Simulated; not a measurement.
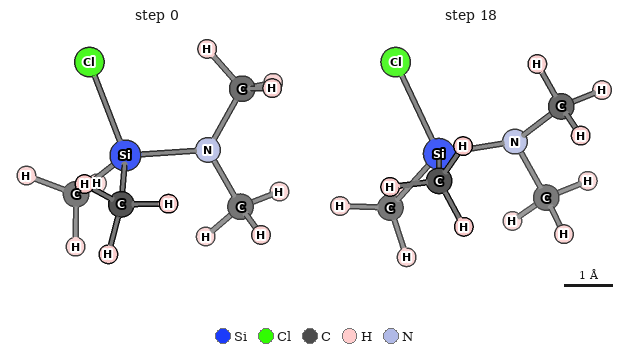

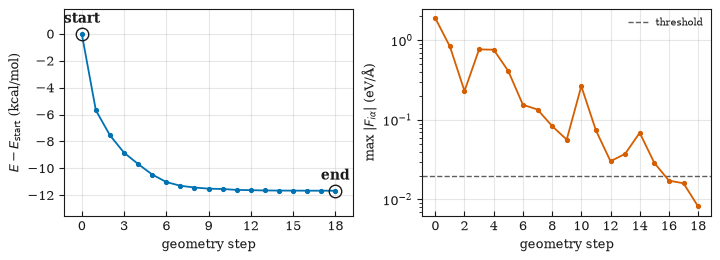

First and last geometry of a relaxation of C₄H₁₂ClNSi, with the history of the run. The picture is a ball-and-stick view, seen from a free direction.

The run prepares the start of a later molecular dynamics calculation, from a guessed geometry.

The calculation used RKS r2SCAN-D4/STO-3G. Settings: no spin polarisation; force threshold 0.02 eV/Å; at most 40 steps.

> Did the run converge, and what did it change?

It converged. The energy falls by 11.7 kcal/mol in 18 geometry steps. Largest force component: 1.9 eV/Å at the start, 0.0082 eV/Å at the end. The atom that moves furthest after the best rigid fit is an H atom (1.28 Å). By element the largest moves are H 1.28 Å, C 0.59 Å, Cl 0.57 Å, N 0.41 Å, Si 0.19 Å. Near-neighbour distances that change, for instance: N–Si 1.819 → 1.759 Å, C–N 1.470 → 1.492 Å, C–H 1.110 → 1.095 Å, Cl–Si 2.130 → 2.121 Å. Bond angles that change, for instance: C–N–C 120.0° → 110.8°, C–Si–N 109.5° → 114.9°, Si–N–C 120.0° → 115.3°. Among other motions, groups turn about C–Si by about 40°, C–Si by about 20°.

```csv
step,"E − E(0), kcal/mol","largest force component, eV/Å"
0,0.00,1.9017
1,-5.69,0.8376
2,-7.55,0.2309
3,-8.84,0.7700
4,-9.68,0.7633
5,-10.47,0.4110
6,-11.02,0.1551
7,-11.30,0.1350
8,-11.43,0.0839
9,-11.51,0.0566
10,-11.54,0.2656
11,-11.61,0.0740
12,-11.63,0.0303
13,-11.65,0.0374
14,-11.66,0.0690
15,-11.66,0.0289
16,-11.67,0.0173
17,-11.67,0.0160
18,-11.67,0.0082
```

Limits of the set-up: STO-3G is a minimal basis, so the numbers are rough.

Timing: a run of the r2SCAN-D4/STO-3G relaxation behind this (19 atoms in its input) took 1.7 min of wall time on 2 threads of Arm Neoverse V1, with a peak memory of 0.2 GiB. Launch command: `dft run input.yaml --threads 2 --pin off --max-ram 3072MiB --backend cpu --events-out ev --progress --plain --runs-dir out`. The host was shared, so the time is rough. The program was a development build.
